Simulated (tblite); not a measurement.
# Si2P2H7Cl: frequency calculation

System: Si2P2H7Cl, SMILES P[SiH2]P[SiH2]Cl.
Method: GFN2-xTB harmonic vibrations, gas phase (tblite 0.8.0).

It belongs to a series of runs on one base structure; here: H on Si replaced by PH2.

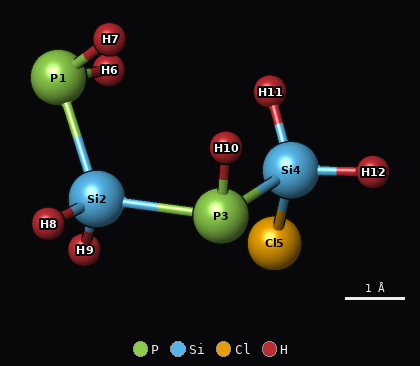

Fig. 1: The structure as given in the input (ball-and-stick view, seen at a tilt; atoms are numbered from 1 in the order of the input). Bond lengths as drawn: Cl–Si 2.01 Å, H–P 1.38 to 1.39 Å, H–Si 1.46 to 1.47 Å and P–Si 2.23 to 2.26 Å.

**Input**
```
{"job": {"kind": "ir", "xc": "GFN2-xTB", "basis": "xTB"}, "charge": 0, "multiplicity": 1}
P     -2.273765     0.915457    -0.529862
Si    -1.147883    -1.037687    -0.586437
P      0.564640    -1.316769     0.853460
Si     1.916733     0.396531     0.375065
Cl     2.655351     0.078376    -1.470064
H     -1.200196     1.698718    -0.923843
H     -2.040374     1.172000     0.812501
H     -2.108291    -2.095769    -0.257700
H     -0.624106    -1.220739    -1.941491
H     -0.032854    -0.687680     1.929877
H      1.278422     1.716132     0.372941
H      3.013521     0.380743     1.339526
```

The first line tells a small driver script what to run in tblite; the rest is the geometry in Å.

Run on 1 CPU thread, shared host.

Command:
```bash
OMP_NUM_THREADS=1 python <driver script> task.json out
```

**Output**
```
mode    cm-1     km/mol
  1      11.2      0.20
  2      41.9      1.54
  3      74.7      6.56
  4      95.3      6.82
  5     125.5      8.70
  6     149.0      0.88
  7     374.1     35.99
  8     392.3      7.58
  9     450.9     43.71
 10     454.7     19.74
 11     496.8     25.86
 12     519.4     67.84
 13     527.4     98.63
 14     557.2     15.97
 15     601.0    160.40
 16     648.4    197.19
 17     678.2    303.01
 18     705.1     15.95
 19     715.0    219.41
 20     744.8     85.59
 21     752.3    161.15
 22     784.7    245.92
 23    1138.1      9.83
 24    2204.5    181.81
 25    2220.3     72.98
 26    2240.0    188.01
 27    2263.6    134.22
 28    2276.8    175.42
 29    2317.8    137.25
 30    2359.9    155.72
```

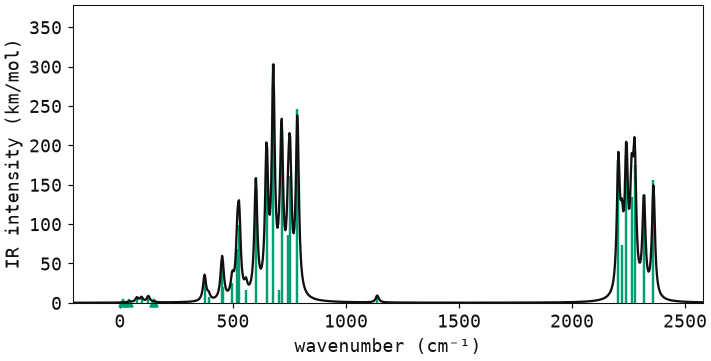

Fig. 2: Harmonic infrared spectrum, unscaled: sticks (degenerate modes added up, dark ones marked on the axis) with a Lorentzian envelope of 16 cm⁻¹ full width, scaled to the tallest stick. 30 modes from 11 to 2360 cm⁻¹, none imaginary. The strongest line is at 678 cm⁻¹ (303 km/mol).

**Results in brief**

```tsv
quantity	value
outcome	converged
total energy	−453.3378 eV
zero-point energy	38.4860 kcal/mol
wall time	0.87 s
peak memory	0.18 GiB
```

Hardware: one thread of Arm Neoverse N1. The machine was shared with other jobs.
